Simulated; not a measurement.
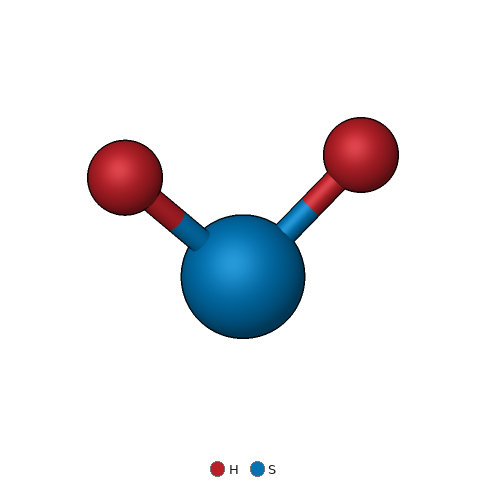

The computed structure is the end point of a PBE0-D4/def2-TZVP optimisation. Method: RKS PBE0-D4/def2-TZVP.

Predict the main results.

The species is H2S.
- dipole moment: 1.16 D

The PBE0-D4/def2-TZVP relaxation behind this (3 atoms in its input) took 1.1 s (wall time) on 4 threads of Intel Xeon at 2.5 GHz. The host was shared, so the time is rough. The program was a development build.
